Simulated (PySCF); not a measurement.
Frequency calculation of SiN2

- system: SiN2
- method: UKS-based PBE0, Si def2-TZVP, N def2-TZVP; non-relativistic Hamiltonian; density fitting (PySCF 2.14.0)

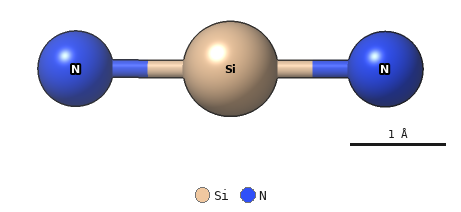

Figure 1. The structure as given in the input (ball-and-stick view, seen on its broad side).

## Input file
```python
from pyscf import gto, scf, dft
mol = gto.M(atom='''
Si     0.000000     0.000000     0.000000
N      1.632118     0.000000     0.000000
N     -1.632118     0.000000     0.000000''',
    basis={'Si': 'def2-TZVP', 'N': 'def2-TZVP'},
    charge=0, spin=0)
mf = dft.UKS(mol, xc='PBE0')
mf.grids.atom_grid = (75, 302)
aux = {'Si': 'def2-universal-JKFIT', 'N': 'def2-universal-JKFIT'}
mf = mf.density_fit(auxbasis=aux)
mf.conv_tol = 1e-09
mf.diis_space = 10
mf.max_cycle = 60
mf.verbose = 4
mf.kernel()
```

The script is an equivalent of the set-up of the self-consistent field. The run itself was carried out by a driver, which started from the orbitals of the step before it where there was one and computed the further properties.

Machine: 2 threads of Arm Neoverse V1, 112 GiB of memory available, shared host.

Launch command:
```bash
OMP_NUM_THREADS=2 python axn.py task.json out
```

## Log
```
init E= -398.566489489309
  alpha nocc = 14  HOMO = -0.31581195219049  LUMO = -0.20330228052352
  beta  nocc = 14  HOMO = -0.315811952198771  LUMO = -0.20330228052352
  HOMO = -0.31581195219  LUMO = -0.203302280524  gap/eV = 3.06154
cycle= 1 E= -398.566489489309  delta_E= 4.55e-13  |g|= 5.37e-07  |ddm|= 5.93e-07
  alpha nocc = 14  HOMO = -0.315811909101693  LUMO = -0.203302148105411
  beta  nocc = 14  HOMO = -0.315811909107047  LUMO = -0.203302148105411
  HOMO = -0.315811909102  LUMO = -0.203302148105  gap/eV = 3.06155
Extra cycle  E= -398.56648948931  delta_E= -7.39e-13  |g|= 1.06e-06  |ddm|= 1.07e-06
converged SCF energy = -398.56648948931  <S^2> = 1.0923252  2S+1 = 2.3171752
```

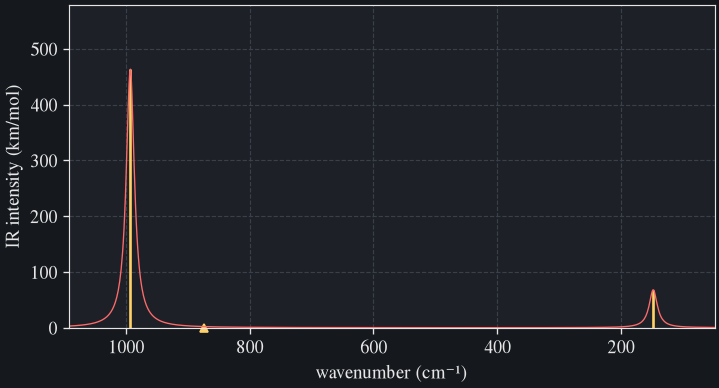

Figure 2. Harmonic infrared spectrum, unscaled: sticks (degenerate modes added up, dark ones marked on the axis) with a Lorentzian envelope of 16 cm⁻¹ full width, scaled to the tallest stick. 4 modes from 148 to 993 cm⁻¹, none imaginary. The strongest line is at 993 cm⁻¹ (463 km/mol). All modes, in cm⁻¹ (km/mol): 148 (34), 148 (34), 874 (0.0), 993 (463).

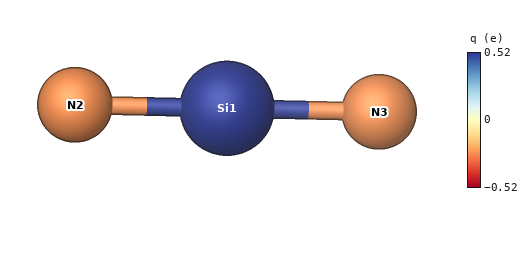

Figure 3. Mulliken charges, as the colour of each atom (ball-and-stick view, seen at a tilt; atoms are numbered from 1 in the order of the input). By element: Si +0.50 and N −0.25 e.

## Results in brief

| quantity | value |
| --- | --- |
| outcome | converged |
| total energy | −398.566489 hartree |
| ⟨S²⟩ | 1.092 |
| HOMO | −8.59 eV |
| LUMO | −5.53 eV |
| zero-point energy | 0.004927 hartree |
| dipole moment | 0.00 D |
| wavenumbers, lowest and highest | 148 and 993 cm⁻¹ |
| wall time | 22 s (CPU time 40 s) |
| peak memory | 1 GiB |

Checks after the run noted: the SCF density has lower symmetry than the nuclear frame; spin contamination. ⟨S²⟩ is 1.09 against 0.00 for a pure state: the solution is spin-contaminated.
